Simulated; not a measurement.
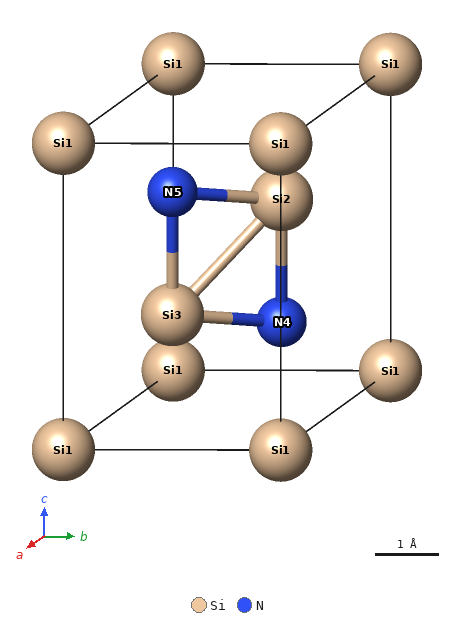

*The structure (ball-and-stick view of the cell of the calculation, seen at an oblique angle; atoms are numbered from 1 in the order of the input).*

Single-point calculation of Si$_{3}$N$_{2}$

System: Si$_{3}$N$_{2}$ (P-3m1, 5 atoms in the cell).
Method: DFT PBE, scalar-relativistic, plane waves, PAW, spin-polarised.

The structure was built on a prototype by a generator; it need not be a known phase. It belongs to a series of runs on one base structure; here: anti-A-type sesquioxide type (P-3m1, No. 164). Figures and captions count atoms from 1; the log counts them from 0 in places.

Input
```yaml
crystal:
  lattice:
    - [3.4939161274, 0.0, 0.0]
    - [-1.7469580637, 3.025820125, 0.0]
    - [0.0, 0.0, 5.4359659546]
  atoms:
    - { symbol: Si, position: [0.0, 0.0, 0.0] }
    - { symbol: Si, position: [0.3333333333, 0.6666666667, 0.645] }
    - { symbol: Si, position: [0.6666666667, 0.3333333333, 0.355] }
    - { symbol: "N", position: [0.3333333333, 0.6666666667, 0.245], spin: 1.0 }
    - { symbol: "N", position: [0.6666666667, 0.3333333333, 0.755], spin: 1.0 }
basis:
  ecutwfc: 420
kpoints:
  mp_grid: { grid: [6, 6, 4] }
hamiltonian:
  xc: pbe
scf:
  occupations: { method: gaussian, width: 0.1 }
  lower_state_search: "off"
output:
  forces: true
  stress: true
  eigenvalues: true
  populations: true
magnetization:
  spin_polarized: true
```

Launched with:
```bash
dft run input.yaml --threads 1 --pin off --max-ram 2560MiB --backend cpu --events-out ev --progress --plain --runs-dir out
```

The program's output
```
Engine: dft, x86_64-unknown-linux-gnu
Pseudopotentials: kind: paw
Pseudopotential: Si, paw, valence charge 4, recommended cutoff 420 eV (normal), Si.paw
Pseudopotential: N, paw, valence charge 5, recommended cutoff 420 eV (normal), N.paw
Functional definition: PBE
  parameter kappa = 0.804
  parameter beta = 0.06672455060314922
  exchange = pbe_x(kappa = kappa, mu = beta*pi^2/3)
  correlation = pbe_c(beta = beta)
Crystal: 5 atoms, lattice volume = 57.469 Å³
Basis set: ecut = 420 eV, 1105 PW (Γ), exchange–correlation on 48×48×80 points (8 copies of the dense FFT grid, shifted against one another)
Bands: 17, of which v1, the nominal top of the filled ones, is band 11 counted from 1 (10 counted from 0)
Symmetry: 12 space group operations
Space group: P-3m1 (ITA 164), of the structure as read, at distance tolerance 3.9e-5 Å
Magnetic group: BNS 164.85 (UNI 1315), of the structure as read, at distance tolerance 3.9e-5 Å
k-points: 24 of 144
Non-local potential: Si, projectors of the file, l = 0: 2, l = 1: 2, l = 2: 2
Non-local potential: N, projectors of the file, l = 0: 2, l = 1: 2, l = 2: 1
PAW form: soft (Blöchl's): semilocal exchange-correlation on the pseudo side does not see the compensation charge
PAW one-centre angular grid: Si, 110 points (default); XC on 64 Gauss nodes
PAW one-centre angular grid: N, 110 points (default); XC on 64 Gauss nodes
Initial density: superposition of atomic densities (chi_scale 0.1, normalization cell, long waves kept (reshape's long-wave potential 0.04 eV rms))
Starting moments: Σ|m| = 2 μB on 2 of 5 sites
Initial wavefunctions: pseudopotential atomic-orbital guess
Functional: x = pbe(κ = 0.804, μ = 0.2195149727645171), c = pbe(β = 0.06672455060314922)
SCF iter   1: F=—  HF=-2668.759857 eV  |F-HF|=—  |Δ(HF+E_count)|=         —  Δρ=4.49e-2 (↑2.35e-2 ↓4.49e-2)  dr2=8.93e-1  dr2_m=5.39e-1  M=0.451 μB ∫|m|=0.575 μB  β_m=0.30  ethr=3.10e-3  ⟨swp⟩=5.7  Hψ=4416  notcnv=0
preconditioner: auto → Kerker (q_TF=auto, 2.325 Å⁻¹)  [metal: Δε(μ)=0.030 eV  Ē_g=10.291 eV  σ=0.100 eV  W_gap=0.17  n_scr=10 (ndim 8)  ℏωp=23.0 eV  f_vac=0.000  D(μ)=1.78/eV (n_scr^D=10)]
spin=Collinear: Kerker preconditioning applied to the charge; magnetization (m = ρ↑ − ρ↓) channel mixes plain (no charge-response kernel on spin).
SCF iter   2: F=—  HF=-2668.814531 eV  |F-HF|=—  |Δ(HF+E_count)|=   5.47e-2  Δρ=3.04e-2 (↑2.32e-2 ↓3.04e-2)  dr2=2.85e-1  dr2_m=3.34e-1  M=0.371 μB ∫|m|=0.467 μB  β_m=0.30  ethr=3.10e-3  ⟨swp⟩=1.8  Hψ=1317  notcnv=0  defer=11
SCF iter   3: F=—  HF=-2668.871263 eV  |F-HF|=—  |Δ(HF+E_count)|=   5.67e-2  Δρ=2.31e-2 (↑2.31e-2 ↓1.93e-2)  dr2=5.19e-2  dr2_m=2.19e-1  M=0.281 μB ∫|m|=0.364 μB  β_m=0.30  ethr=1.30e-3  ⟨swp⟩=2.2  Hψ=1111  notcnv=0  defer=48
SCF iter   4: F=—  HF=-2668.924195 eV  |F-HF|=—  |Δ(HF+E_count)|=   5.29e-2  Δρ=1.68e-2 (↑1.54e-2 ↓1.68e-2)  dr2=3.77e-3  dr2_m=1.35e-1  M=0.219 μB ∫|m|=0.295 μB  β_m=0.30  ethr=2.36e-4  ⟨swp⟩=2.7  Hψ=1482  notcnv=0  defer=52
SCF iter   5: F=—  HF=-2668.962617 eV  |F-HF|=—  |Δ(HF+E_count)|=   3.84e-2  Δρ=1.28e-2 (↑1.28e-2 ↓1.28e-2)  dr2=1.29e-3  dr2_m=8.58e-2  M=0.172 μB ∫|m|=0.240 μB  β_m=0.30  ethr=1.71e-5  ⟨swp⟩=2.2  Hψ=1204  notcnv=0  defer=52
SCF iter   6: F=—  HF=-2668.986585 eV  |F-HF|=—  |Δ(HF+E_count)|=   2.40e-2  Δρ=1.02e-2 (↑1.02e-2 ↓1.01e-2)  dr2=1.61e-4  dr2_m=5.44e-2  M=0.136 μB ∫|m|=0.195 μB  β_m=0.30  ethr=5.88e-6  ⟨swp⟩=2.0  Hψ=1305  notcnv=0  defer=52
SCF iter   7: F=—  HF=-2669.001569 eV  |F-HF|=—  |Δ(HF+E_count)|=   1.50e-2  Δρ=8.23e-3 (↑8.00e-3 ↓8.23e-3)  dr2=1.17e-4  dr2_m=3.46e-2  M=0.107 μB ∫|m|=0.159 μB  β_m=0.30  ethr=7.30e-7  ⟨swp⟩=2.6  Hψ=1405  notcnv=0  defer=52
Mixer restart at iter 7: flushing history
spin-set hold released at iteration 7 (site moments contracting): the magnetisation degrees of freedom join the quasi-Newton model from the next iteration; the mixer history was flushed
SCF iter   8: F=—  HF=-2669.010967 eV  |F-HF|=—  |Δ(HF+E_count)|=   9.40e-3  Δρ=6.55e-3 (↑6.43e-3 ↓6.55e-3)  dr2=8.06e-5  dr2_m=2.22e-2  M=0.085 μB ∫|m|=0.130 μB  β_m=0.54  ethr=5.33e-7  ⟨swp⟩=2.2  Hψ=1319  notcnv=0  defer=52
SCF iter   9: F=—  HF=-2669.026881 eV  |F-HF|=—  |Δ(HF+E_count)|=   1.59e-2  Δρ=1.22e-3 (↑1.16e-3 ↓1.22e-3)  dr2=9.26e-6  dr2_m=7.45e-4  M=0.014 μB ∫|m|=0.028 μB  β_m=0.79  ethr=3.66e-7  ⟨swp⟩=3.1  Hψ=1823  notcnv=0  defer=64
SCF iter  10: F=—  HF=-2669.027451 eV  |F-HF|=—  |Δ(HF+E_count)|=   5.69e-4  Δρ=1.29e-4 (↑1.29e-4 ↓9.48e-5)  dr2=2.54e-6  dr2_m=6.17e-6  M=-0.000 μB ∫|m|=0.003 μB  β_m=0.89  ethr=4.21e-8  ⟨swp⟩=3.3  Hψ=1881  notcnv=0  defer=64
SCF iter  11: F=—  HF=-2669.027470 eV  |F-HF|=—  |Δ(HF+E_count)|=   1.94e-5  Δρ=5.54e-5 (↑4.56e-5 ↓5.54e-5)  dr2=5.39e-6  dr2_m=1.42e-7  M=0.000 μB ∫|m|=0.001 μB  β_m=0.72  ethr=1.15e-8  ⟨swp⟩=2.1  Hψ=1303  notcnv=0  defer=64
iter 12 did not close the SCF: its close was put off for a magnetic moment that had not settled (scf_convergence_deferred on its scf_iter line)
SCF iter  12: F=-2669.027469 eV  HF=-2669.027469 eV  |F-HF|=9.40e-8  |Δ(HF+E_count)|=   9.77e-7  Δρ=9.37e-6 (↑9.37e-6 ↓9.17e-6)  dr2=7.34e-9  dr2_m=4.37e-8  M=0.000 μB ∫|m|=0.000 μB  β_m=0.86  ethr=4.55e-10  ⟨swp⟩=7.4  Hψ=4187  notcnv=0
iter 13 did not close the SCF: its close was put off for a magnetic moment that had not settled (scf_convergence_deferred on its scf_iter line)
SCF iter  13: F=-2669.027469 eV  HF=-2669.027469 eV  |F-HF|=7.08e-9  |Δ(HF+E_count)|=   1.41e-7  Δρ=2.66e-6 (↑2.66e-6 ↓2.22e-6)  dr2=9.27e-10  dr2_m=3.02e-9  M=0.000 μB ∫|m|=0.000 μB  β_m=0.93  ethr=3.34e-11  ⟨swp⟩=1.3  Hψ=2762  notcnv=0
iter 14 did not close the SCF: its close was put off for a magnetic moment that had not settled (scf_convergence_deferred on its scf_iter line)
SCF iter  14: F=-2669.027469 eV  HF=-2669.027469 eV  |F-HF|=2.64e-10  |Δ(HF+E_count)|=   1.17e-8  Δρ=4.96e-7 (↑4.96e-7 ↓4.25e-7)  dr2=4.65e-11  dr2_m=1.07e-10  M=0.000 μB ∫|m|=0.000 μB  β_m=0.97  ethr=4.21e-12  ⟨swp⟩=1.1  Hψ=2727  notcnv=0
SCF iter  15: F=-2669.027469 eV  HF=-2669.027469 eV  |F-HF|=5.46e-12  |Δ(HF+E_count)|=  4.58e-10  Δρ=7.26e-8 (↑7.20e-8 ↓7.26e-8)  dr2=1.42e-12  dr2_m=2.57e-12  M=0.000 μB ∫|m|=0.000 μB  ethr=1.00e-12  ⟨swp⟩=1.0  Hψ=2282  notcnv=0
WARN: the starting moments were not kept: the SCF closed with an absolute magnetisation of 3.4e-6 μB, where they sum to 2 μB in size (2 sites). That is at most 0.1 of that sum. Measured as dr2_m measures the in/out step, that magnetisation stands 9.6e-13 eV from none, at or under the dr2_threshold of 1.0e-7 eV: it is no larger than a step whose dr2_m would equal this threshold. The system may hold no moment; this SCF shows only that its start led to no more than that. To try another start: raise the starting moments (crystal.atoms[].spin, magnetization.per_species, magnetization.initial_magnetization, or on a non-collinear deck that types none of these the spinor_matrix: blocks that start its atoms; where the total moment is fixed, keep their sum and leave initial_magnetization as it is; typed ones take the place of any that the run laid by itself, positive ones on a crystal's lanthanoids without a Hubbard term where scf.initial_density.shell_occupations: [] is typed) or, if the notice of its spin-set hold's release reads "site moments contracting" or "site moments show no strong build", lengthen the hold (scf.mixing.spin_hold: { on: { confirm: 4 } }). Each may lead to a state that holds a moment. A second SCF, from the converged charge density, with the starting moments and any scf.initial_density.shell_occupations laid on it anew, would have followed, and was not run: the deck does not ask for one (magnetization.retry_lost_moments is false, the default). To let it run, set magnetization.retry_lost_moments: true and run the deck again, where that key's refused combinations let it; where memory then withholds it, that run's warning says so.
SCF 1 converged in 15 iterations: F = -2669.027469 eV  dr2 = 1.42e-12
  greatest PAW one-centre occupation: 0.855 electrons in one spin orbital (limit 2), on the N atom at site 4 (counted from 0), in its partial waves of l = 0
```

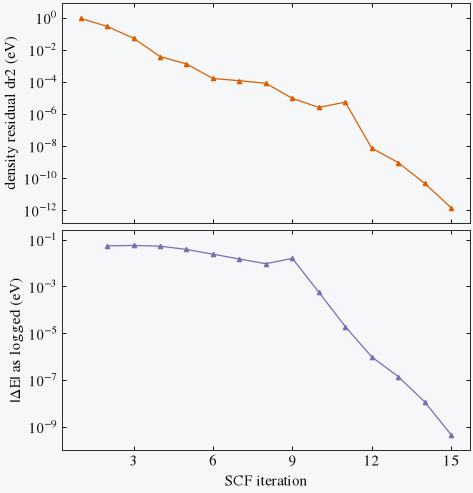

*Convergence of the self-consistent field: density residual dr2 and size of the energy change against the SCF iteration.*

The residual comes down, with one marked jump up, by a factor of about 2, at step 11.

```
SCF converged after 15 iterations
Magnetization: 0.0000 μB (11.0000 up, 11.0000 down)
Absolute magnetization: 0.0000 μB (∫|ρ↑−ρ↓|, with the PAW one-centre terms)
Spin contamination: 0.0000 ħ² per cell (⟨S²⟩ above its minimum at these occupations)
Per-site moments (μB) at R_I (Å): [(6.377687425249665e-7, 0.9970964013188155), (3.63085876744674e-7, 0.8678887906036414), (3.630858767397323e-7, 0.8678887906036414), (-5.315209564750652e-8, 0.8678887906036414), (-5.3152095600553426e-8, 0.8678887906036414)]
Free energy (F): -2669.027469 eV
Harris-Foulkes:  -2669.027469 eV  (|F-HF|=5.46e-12)
Internal energy: -2669.017278 eV  (E = F + TS)
E sigma→0 (E₀):  -2669.022374 eV
Entropy (-TS):   -0.010192 eV (-2.038 meV/atom)
Fermi energy:    11.127959 eV
--- Per-component energies (eV) ---
  E_band       = 73.488385
  E_kinetic    = 377.779275
  E_local      = -412.173576  (includes V_loc(G=0)·N_el)
  E_nonlocal   = 171.940927
  E_hartree    = 136.225038
  E_xc         = -288.262868
  E_vxc        = -296.134251  (∫ρ·V_xc dr)
  E_paw        = -1787.693492  (= ΣΔE_a)
  E_vpaw       = -40.374254  (= ΣTr[D̂ρ^β])
  E_aug_tail   = 0.000187  (compensation charges beyond the density's cutoff)
  E_ewald      = -866.832770
  E_smearing   = -0.010192  (= −TS)
  E_closure    = -0.000000  (closes the sum)
  Σ components = -2669.027469   (vs F -2669.027469, Δ=0.00e0)
--- Forces (eV/Å), atoms counted from 1 ---
  atom   1  Si    -0.00000000     0.00000000     0.00000000
  atom   2  Si    -0.00000000     0.00000000     0.99059457
  atom   3  Si     0.00000000    -0.00000000    -0.99059457
  atom   4  N      0.00000000     0.00000000     0.50518838
  atom   5  N     -0.00000000    -0.00000000    -0.50518838
  max |Σ_I F_I| component: 7.40e-17 eV/Å
--- Stress (GPa, compression-positive) ---
       10.871946       0.000000      -0.000000
        0.000000      10.871946       0.000000
       -0.000000       0.000000      13.991650
  P = ⅓ Tr σ = 11.9118 GPa (119.118 kbar)
--- Band table (eV; the first three rows and the last of 48) ---
  k-point 0 ↑: bands = ["-7.6204", "-5.5718", "0.0880", "5.4312", "5.4449", "5.4449", "6.4138", "6.4138", "6.6250", "7.7242", "11.8255", "11.8255", "12.9419", "13.4608", "13.4608", "14.4450", "15.2546"]
  k-point 1 ↑: bands = ["-7.4246", "-5.9699", "0.8138", "4.2502", "5.5347", "5.5347", "6.3267", "6.3267", "7.3182", "8.0756", "11.6415", "11.6415", "12.0785", "13.1088", "13.2726", "13.2726", "16.0016"]
  k-point 2 ↑: bands = ["-7.0553", "-6.5164", "2.3159", "2.5777", "5.6549", "5.6549", "6.2081", "6.2081", "7.8729", "8.3287", "11.1096", "11.5207", "11.5207", "12.7123", "12.9947", "12.9947", "16.5516"]
  k-point 23 ↓: bands = ["-5.3063", "-5.3063", "0.6911", "0.6911", "1.5129", "2.2124", "5.8965", "5.8965", "9.4674", "9.5472", "9.5472", "11.4411", "13.1566", "13.1923", "13.1923", "15.5545", "15.5545"]
--- Löwdin populations: 5 sites ---
  site symbol       q [e]    m [muB]
     0     Si      3.5578     0.0000
     1     Si      3.3396     0.0000
     2     Si      3.3396     0.0000
     3      N      5.6890    -0.0000
     4      N      5.6890    -0.0000
  spilling = 0.017506 (of n_electrons = 22.000000)
```

File populations.tsv
```
# site	symbol	l	j	q_up	q_dn
# orbitals = lowdin
# n_electrons = 22.000000
# spilling = 0.017506
0	Si	0_3S	-	0.818784	0.818784
0	Si	1_3P	-	0.960110	0.960109
1	Si	0_3S	-	0.664676	0.664676
1	Si	1_3P	-	1.005110	1.005110
2	Si	0_3S	-	0.664676	0.664676
2	Si	1_3P	-	1.005110	1.005110
3	N	0_2S	-	0.912796	0.912796
3	N	1_2P	-	1.931687	1.931687
4	N	0_2S	-	0.912796	0.912796
4	N	1_2P	-	1.931687	1.931687
```

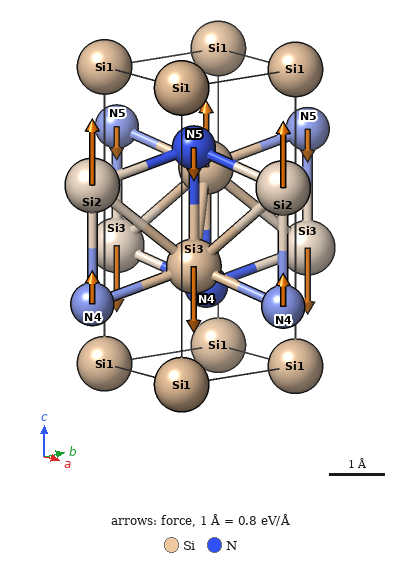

*Forces on the atoms as orange arrows (ball-and-stick view of the cell of the calculation, seen slightly off an axis; neighbours outside the cell are drawn fainter; atoms are numbered from 1 in the order of the input).*

The largest act on Si2, Si3 (0.99 eV/Å); N4, N5 (0.51 eV/Å). The geometry is not a stationary point of this energy.

Key numbers

| quantity | value |
| --- | --- |
| outcome | converged |
| space group (tolerance 0.01 Å) | P-3m1 (164) |
| electrons treated | 22 |
| free energy | −2669.0275 eV |
| Fermi energy | 11.128 eV |
| gap on the k-point mesh | none (metallic) |
| net moment of the cell | 0.00 μB |
| integrated absolute moment | 0.00 μB |
| pressure | 11.91 GPa |
| largest force (length of the vector) | 0.991 eV/Å |
| hardware | 1 thread of Intel Xeon @ 2.90GHz (Ice Lake), 192 GiB of memory available, shared host |
| wall time | 4.9 s |
| peak memory | 0.38 GiB |

Warnings of the run: some starting moments were not kept. The cell is under a pressure of 11.9 GPa at this level, so it is not at its equilibrium volume.
